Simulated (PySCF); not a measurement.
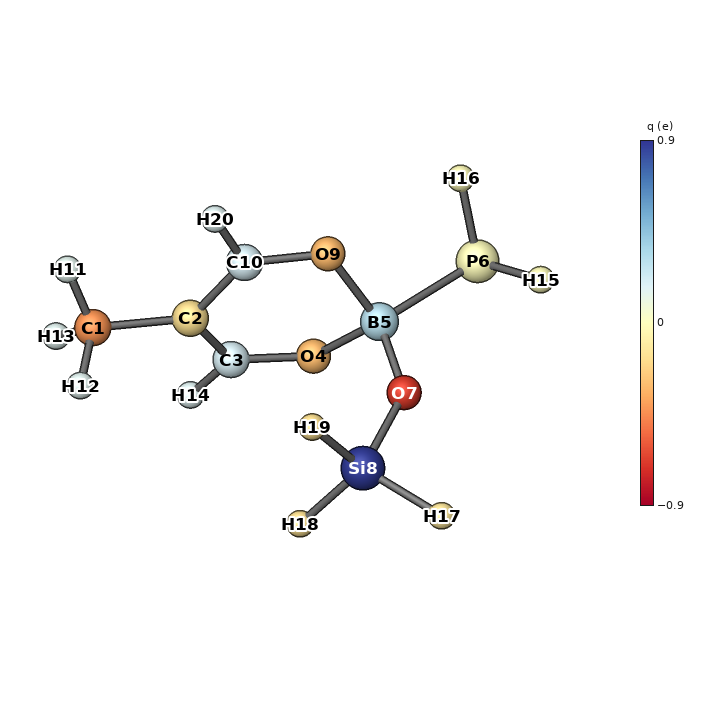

Atoms are coloured by their IAO charges. The geometry was computed by an optimisation with GFN2-xTB. No frequency run is at hand to confirm it as a minimum. Level of theory: PBE0/pcSseg-1, gas phase (PySCF 2.14.0).

List the IAO charges.

```
atom  value (e)
  C1      −0.42
  C2      −0.16
  C3       0.20
  O4      −0.30
  B5       0.31
  P6      −0.01
  O7      −0.68
 Si8       0.88
  O9      −0.31
 C10       0.20
 H11       0.15
 H12       0.16
 H13       0.15
 H14       0.16
 H15      −0.01
 H16      −0.02
 H17      −0.13
 H18      −0.16
 H19      −0.16
 H20       0.16
```

The geometry is semi-empirical. Around B, P, Si such bond lengths and angles can be off by a tenth of an ångström or more and by several degrees, and values that hang on the shape move with them.

Run time: the PBE0/pcSseg-1 NMR shielding run behind this (20 atoms in its input) took 1.7 min (wall time) on one thread (processor not recorded).
